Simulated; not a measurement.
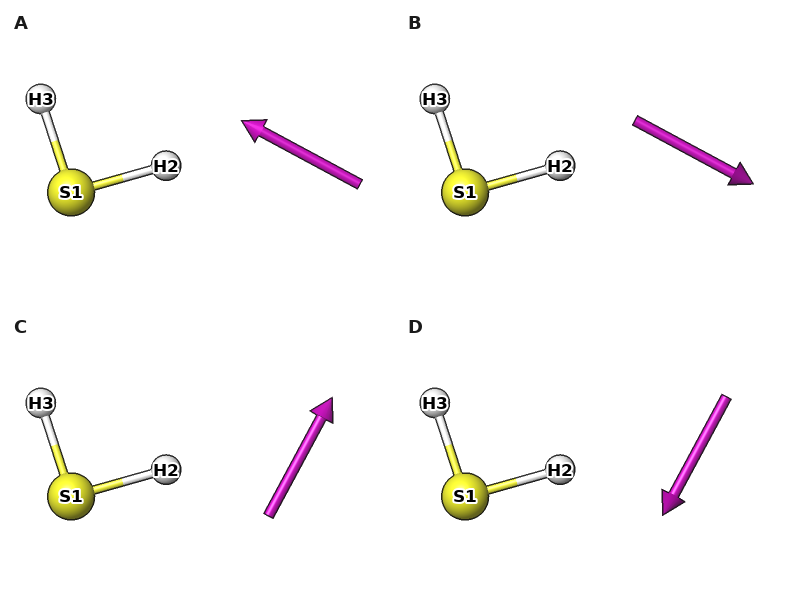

The same molecule four times, each with an arrow. Computed geometry: PBE0-D4/def2-TZVP optimisation. No frequency run is at hand to confirm it as a minimum. Properties computed with RKS PBE0-D4/def2-TZVP.

> Which arrow points along the dipole moment, from the negative to the positive end?

C. The dipole moment is 1.16 D; it points from the side of S1 to the side of H2, H3 (the outermost atoms at the two ends).

Run time: the PBE0-D4/def2-TZVP relaxation behind this (3 atoms in its input) needed 0.6 s (wall time) on 4 threads of Intel Xeon Platinum 8259CL. The host was shared with other jobs. The program was a development build.
